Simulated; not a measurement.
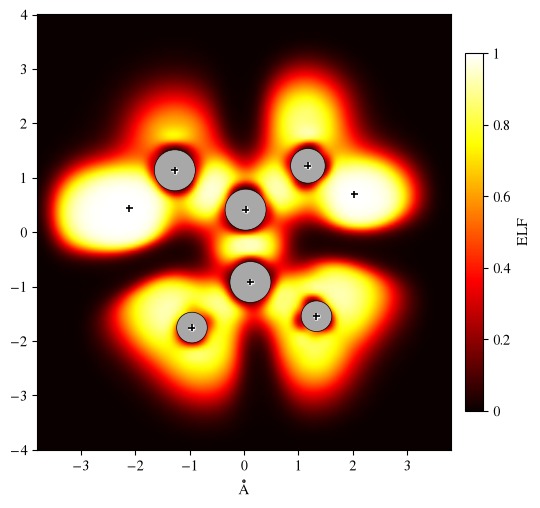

The ELF on a plane through atoms (crosses mark nuclei in the plane; grey discs cover the cores).

All numbers below come from an electronic-structure code, RKS PBE0-D4/def2-TZVPP.

Candidates:
A. C3H8FN (SMILES CN(C)CF)
B. C4H7N (SMILES C#CC(C)N)
C. C3H7NO2 (SMILES CC(N)=C(O)O)

Question: Which candidate gave the map?

Answer: Candidate C: C3H7NO2 on the plane of atoms C1, C2 and C4, which holds C, N, O and H. C–C (1.33 Å): the ELF peaks at about 0.95 between the atoms; a short, multiple covalent bond. C–O (1.37 Å): the ELF peaks at about 0.90 between the atoms (a shared but strongly polarised pair).

Timing: 3 timed runs behind this (PBE0-D4/def2-TZVPP single point; inputs of 12 to 13 atoms) took 1.9 to 3.2 s of wall time each, on 4 threads of Arm Neoverse V2. The hosts were shared with other jobs. The program was a development build.
